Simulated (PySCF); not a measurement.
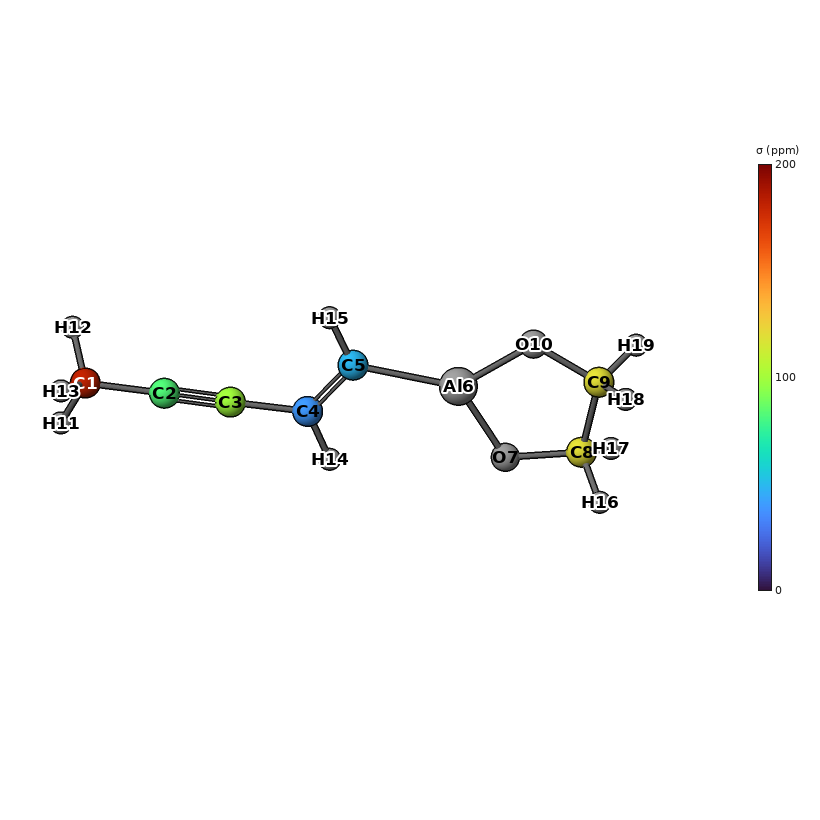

Atoms are coloured by their isotropic NMR shieldings (C only, the others grey). The computed structure is the end point of a GFN2-xTB optimisation. No frequency run is at hand to confirm it as a minimum. Level of theory: GIAO PBE0/pcSseg-1 NMR shielding, non-relativistic, gas phase (PySCF 2.14.0).

List the isotropic NMR shieldings of the C atoms.

```
atom  σ (ppm)
  C1    180.9
  C2     82.8
  C3     99.6
  C4     39.4
  C5     48.7
  C8    120.2
  C9    119.7
```

The geometry is semi-empirical. Around Al such bond lengths and angles can be off by a tenth of an ångström or more and by several degrees, and values that hang on the shape move with them.

The PBE0/pcSseg-1 NMR shielding run behind this (19 atoms in its input) took 48 s of wall time on one thread of Arm Neoverse V1, with a peak memory of 0.98 GiB. The host was shared, so the time is rough.
